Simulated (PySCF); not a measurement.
NMR shielding calculation, with input and output: C3H11AlS2

- system: C3H11AlS2
- method: GIAO PBE0/pcSseg-1 NMR shielding, non-relativistic, gas phase (PySCF 2.14.0)

The geometry comes from this level: GFN2-xTB, MD frame at 425 fs, 300 K. It belongs to a series of runs on one base structure; here: MD frame at 425 fs, 300 K. Figures and captions count atoms from 1; the log counts them from 0 in places.

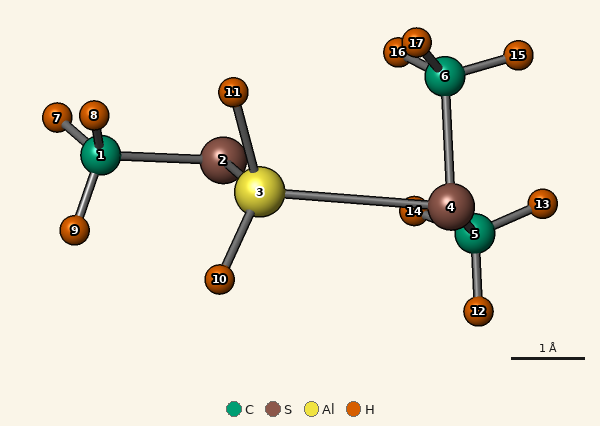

The structure (ball-and-stick view, seen at a tilt; atoms are numbered from 1 in the order of the input). Sticks mark near contacts. Bond lengths as drawn: Al–H 1.50 to 1.61 Å, Al–S 2.25 to 2.64 Å, C–H 1.05 to 1.13 Å and C–S 1.78 to 1.80 Å.

The input
```
{"job": {"kind": "nmr", "xc": "PBE0", "basis": "pcSseg-1", "pop": false}, "charge": 0, "multiplicity": 1}
C      2.723700     0.190500    -0.010300
S      1.051500     0.125500    -0.613500
Al     0.491100     0.617400     1.509300
S     -2.140100     0.643000     1.341000
C     -2.460800     0.912500    -0.389400
C     -1.934600    -1.139600     1.278200
H      3.363700    -0.317300    -0.716400
H      2.833500    -0.306400     0.934300
H      3.011200     1.247600     0.093900
H      0.949100     1.881700     2.182000
H      0.927900    -0.686200     2.356100
H     -2.580300     1.975300    -0.386600
H     -3.356500     0.430200    -0.697500
H     -1.601200     0.629500    -1.031700
H     -2.917800    -1.504300     1.059900
H     -1.264500    -1.459400     0.536600
H     -1.532700    -1.536800     2.252400
```

The first line tells a small driver script what to run in PySCF; the rest is the geometry in Å.

Run as:
```bash
OMP_NUM_THREADS=1 python <driver script> task.json out
```

Output
```
coarse grid: 14952 points
cycle   1  E = -1159.0779447980  dE =  3.071e-01  |g| = 3.438e-01  |ddm| = 3.562e+00
cycle   2  E = -1159.0829771072  dE = -5.032e-03  |g| = 3.412e-01  |ddm| = 8.554e-01
cycle   3  E = -1159.1133940233  dE = -3.042e-02  |g| = 4.654e-02  |ddm| = 4.452e-01
cycle   4  E = -1159.1139650399  dE = -5.710e-04  |g| = 1.217e-02  |ddm| = 6.888e-02
cycle   5  E = -1159.1139989769  dE = -3.394e-05  |g| = 3.966e-03  |ddm| = 1.833e-02
cycle   6  E = -1159.1140025319  dE = -3.555e-06  |g| = 1.079e-03  |ddm| = 6.083e-03
final grid: 128104 points
cycle   7  E = -1159.1532211313  dE = -3.097e-05  |g| = 8.691e-03  |ddm| = 2.781e-02
cycle   8  E = -1159.1532118691  dE =  9.262e-06  |g| = 1.056e-02  |ddm| = 1.431e-02
cycle   9  E = -1159.1532389408  dE = -2.707e-05  |g| = 4.320e-04  |ddm| = 8.491e-03
cycle  10  E = -1159.1532389955  dE = -5.469e-08  |g| = 1.113e-04  |ddm| = 7.002e-04
cycle  11  E = -1159.1532389983  dE = -2.869e-09  |g| = 5.147e-05  |ddm| = 1.779e-04
cycle  12  E = -1159.1532389990  dE = -7.026e-10  |g| = 8.348e-06  |ddm| = 5.246e-05
```

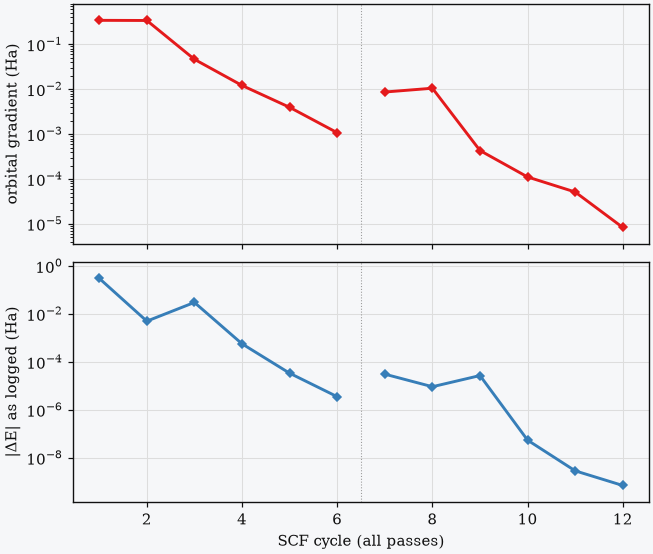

Convergence of the self-consistent field: orbital gradient and size of the energy change against the SCF cycle. The dotted line marks the change from a coarse to the final integration grid. The first 6 cycles use a coarse grid, the final grid takes over at cycle 7, and the field converges after 12 cycles in all.

```
converged SCF energy = -1159.1532389990

GIAO shielding tensors (ppm)
atom      isotropic    diamagn.    paramagn.     s11        s22        s33       span
  0 C      184.680     251.291     -66.610    170.335    184.776    198.931     28.596
  1 S      798.115    1060.906    -262.791    698.617    753.023    942.704    244.087
  2 Al     392.938     795.891    -402.953    336.556    400.131    442.127    105.571
  3 S      626.258    1059.174    -432.916    513.592    582.491    782.691    269.099
  4 C      168.168     252.240     -84.071    153.037    163.622    187.846     34.809
  5 C      161.957     253.106     -91.149    139.313    161.632    184.928     45.615
  6 H       29.570      29.364       0.206     22.882     26.752     39.075     16.192
  7 H       30.299      30.870      -0.570     24.386     28.825     37.688     13.302
  8 H       29.393      28.813       0.580     22.373     26.755     39.052     16.679
  9 H       27.475      30.310      -2.835     23.669     25.453     33.304      9.636
 10 H       26.782      30.480      -3.697     23.914     25.436     30.998      7.084
 11 H       30.093      30.544      -0.451     24.807     26.460     39.013     14.206
 12 H       30.416      30.011       0.406     25.115     27.610     38.523     13.408
 13 H       28.762      31.430      -2.668     21.078     29.532     35.675     14.597
 14 H       29.715      29.720      -0.005     23.440     27.441     38.263     14.823
 15 H       29.874      33.556      -3.682     24.383     30.419     34.820     10.437
 16 H       28.350      28.893      -0.543     23.556     25.521     35.974     12.418
```

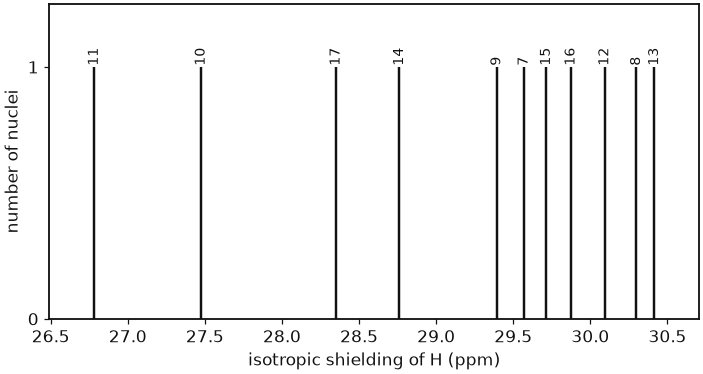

Isotropic shieldings of the hydrogen nuclei in this fixed geometry, labelled by atom number; shielding grows to the right, so chemical shift grows to the left. The least shielded is H11 (26.8 ppm), the most shielded H13 (30.4 ppm).

Summary

```csv
quantity,value
outcome,converged
total energy,−1159.153239 hartree
HOMO,−6.08 eV
LUMO,−0.33 eV
dipole moment,3.90 D
"isotropic shielding, C",162.0 to 184.7 ppm
"isotropic shielding, S",626.3 to 798.1 ppm
"isotropic shielding, Al",392.9 ppm
"isotropic shielding, H",26.8 to 30.4 ppm
hardware,"1 CPU thread, shared host"
wall time,59 s
peak memory,0.88 GiB
```

Hardware: one thread of Intel Xeon at 2.5 GHz. The machine was shared with other jobs.
